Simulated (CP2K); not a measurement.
# SOF2 (SMILES O=S(F)F): GFN2-xTB

Aim: the vertical ionisation energy of SOF2 at GFN2-xTB, from 2 runs. 

The results are computed with CP2K 2026.2.

5 further runs of the same task are left out: 2 that didn't finish, 3 set aside as unsound or not needed.

## (1) The system as given

SOF2 has 4 atoms, charge 0, and is taken as a singlet. SMILES: `O=S(F)F`. The shape is that of a PBE0-D4/def2-TZVP optimisation.

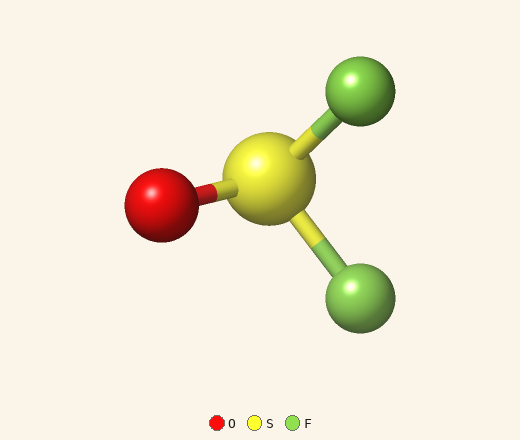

Viewed from a chosen angle; oxygen red, sulfur yellow, fluorine green.

## (2) A single-point energy at GFN2-xTB

The input, molecule.inp:

```
&GLOBAL
    PROJECT molecule
    RUN_TYPE ENERGY
    PRINT_LEVEL MEDIUM
&END GLOBAL

&FORCE_EVAL
    METHOD QUICKSTEP
    &DFT
        CHARGE 0
        MULTIPLICITY 1
        &QS
            METHOD XTB
            EPS_DEFAULT 1.0E-10
            &XTB
                GFN_TYPE TBLITE
                &TBLITE
                    METHOD GFN2
                &END TBLITE
                CHECK_ATOMIC_CHARGES F
            &END XTB
        &END QS
        &POISSON
            PERIODIC NONE
            POISSON_SOLVER ANALYTIC
        &END POISSON
        &SCF
            SCF_GUESS ATOMIC
            EPS_SCF 1.0E-06
            MAX_SCF 150
            ADDED_MOS 4
            &DIAGONALIZATION
                ALGORITHM STANDARD
            &END DIAGONALIZATION
            &MIXING
                METHOD DIRECT_P_MIXING
                ALPHA 0.4
            &END MIXING
        &END SCF
        &PRINT
            &MOMENTS
                PERIODIC F
                REFERENCE COM
                MAX_MOMENT 1
            &END MOMENTS
            &MO ON
                ENERGIES T
                OCCUPATION_NUMBERS T
                NDIGITS 6
                &EACH
                    QS_SCF 0
                &END EACH
                ADD_LAST NUMERIC
            &END MO
            &HIRSHFELD OFF
            &END HIRSHFELD
        &END PRINT
    &END DFT
    &SUBSYS
        &CELL
            ABC [angstrom] 12.1 11.2 12.3
            PERIODIC NONE
        &END CELL
        &COORD
            O      0.932400     0.066600    -1.017800
            S     -0.151300    -0.426200    -0.245700
            F     -1.124400     0.804200     0.000400
            F      0.343300    -0.444600     1.263100
        &END COORD
        &TOPOLOGY
            &CENTER_COORDINATES
            &END CENTER_COORDINATES
        &END TOPOLOGY
    &END SUBSYS
&END FORCE_EVAL
```

Command:

```
OMP_NUM_THREADS=1 cp2k.psmp -i molecule.inp > molecule.out 2>&1
```

The log of the run:

```text
CP2K| version string:                                       CP2K version 2026.2
[...]
 GLOBAL| Method name                                                        CP2K
[...]
 GLOBAL| Run type                                                         ENERGY
[...]
                             - Atoms:                                          4
[...]
                             - Spherical basis functions:                     21
[...]
 Number of electrons:                                                         26
[...]
  *** SCF run converged in    11 steps ***
[...]
  Fermi energy:                                                -0.26393240110067
[...]
 TB_DIPOLE| Moment [Debye]         -2.10589200      -3.27593702      -0.79271977
 TB_DIPOLE| Derivative [a.u.]       0.00000000       0.00000000       0.00000000
[...]
 ENERGY| Total FORCE_EVAL ( QS ) energy [hartree]            -16.817118350229240
[...]
```

It took 0.2 s on 1 thread of Arm Neoverse V2, shared host.

## (3) The doublet cation at the same level

The input, molecule.inp:

```
&GLOBAL
   PROJECT_NAME molecule
   RUN_TYPE ENERGY
   PRINT_LEVEL MEDIUM
&END GLOBAL

&FORCE_EVAL
   METHOD QUICKSTEP
   &DFT
      CHARGE 1
      MULTIPLICITY 2
      SPIN_POLARIZED T
      &QS
         METHOD XTB
         EPS_DEFAULT 1.0E-10
         &XTB
            GFN_TYPE TBLITE
            &TBLITE
               METHOD GFN2
            &END TBLITE
            CHECK_ATOMIC_CHARGES F
         &END XTB
      &END QS
      &POISSON
         PERIODIC NONE
         POISSON_SOLVER ANALYTIC
      &END POISSON
      &SCF
         SCF_GUESS ATOMIC
         EPS_SCF 1.0E-06
         MAX_SCF 150
         ADDED_MOS 4
         &DIAGONALIZATION
            ALGORITHM STANDARD
         &END DIAGONALIZATION
         &MIXING
            METHOD DIRECT_P_MIXING
            ALPHA 0.4
         &END MIXING
         &SMEAR ON
            METHOD FERMI_DIRAC
            ELECTRONIC_TEMPERATURE [K] 300
            FIXED_MAGNETIC_MOMENT 1.0
         &END SMEAR
      &END SCF
      # extra output
      &PRINT
         &MOMENTS
            PERIODIC F
            REFERENCE COM
            MAX_MOMENT 1
         &END MOMENTS
         &MO ON
            ENERGIES T
            OCCUPATION_NUMBERS T
            NDIGITS 6
            &EACH
               QS_SCF 0
            &END EACH
            ADD_LAST NUMERIC
         &END MO
         &HIRSHFELD OFF
         &END HIRSHFELD
      &END PRINT
   &END DFT
   # structure
   &SUBSYS
      &CELL
         ABC 12.1 11.2 12.3
         PERIODIC NONE
      &END CELL
      &COORD
         O      0.932400     0.066600    -1.017800
         S     -0.151300    -0.426200    -0.245700
         F     -1.124400     0.804200     0.000400
         F      0.343300    -0.444600     1.263100
      &END COORD
      &TOPOLOGY
         &CENTER_COORDINATES
         &END CENTER_COORDINATES
      &END TOPOLOGY
   &END SUBSYS
&END FORCE_EVAL
```

Command:

```
OMP_NUM_THREADS=1 cp2k.psmp molecule.inp > molecule.out
```

The log of the run:

```text
CP2K| version string:                                       CP2K version 2026.2
[...]
 GLOBAL| Method name                                                        CP2K
[...]
 GLOBAL| Run type                                                         ENERGY
[...]
                             - Atoms:                                          4
[...]
                             - Spherical basis functions:                     21
[...]
 Number of electrons:                                                         13
[...]
  *** SCF run converged in    12 steps ***
[...]
  Fermi energy:                                                -0.63788849667229
[...]
 TB_DIPOLE| Moment [Debye]         -1.81882729      -4.01777681      -1.86004095
 TB_DIPOLE| Derivative [a.u.]       0.00000000       0.00000000       0.00000000
[...]
 ENERGY| Total FORCE_EVAL ( QS ) energy [hartree]            -16.216965622694381
[...]
```

Wall time 0.2 s (1 thread of Arm Neoverse V2, shared host).

## (4) Summary of results

Level: GFN2-xTB.

| quantity | value |
| --- | --- |
| singlet SOF2: total energy | -16.81712 Eh |
| singlet SOF2: dipole moment (from atomic charges alone) | 3.97 D |
| singlet SOF2: HOMO energy | -12.50 eV |
| singlet SOF2: LUMO energy | -6.29 eV |
| singlet SOF2: HOMO–LUMO gap | 6.22 eV |
| doublet cation: total energy | -16.21697 Eh |
| doublet cation: HOMO energy (highest over α and β) | -20.49 eV |
| doublet cation: LUMO energy (lowest over α and β) | -20.09 eV |
| vertical ionisation energy (to the doublet cation) | 16.331 eV |

In words: The vertical ionisation energy comes to 16.33 eV (1576 kJ/mol). xTB total energies overstate such differences by several eV unless an empirical shift is taken off; none is applied here. The dipole (singlet SOF2) comes from point charges on the atoms alone, without atomic dipoles, so it is partial.
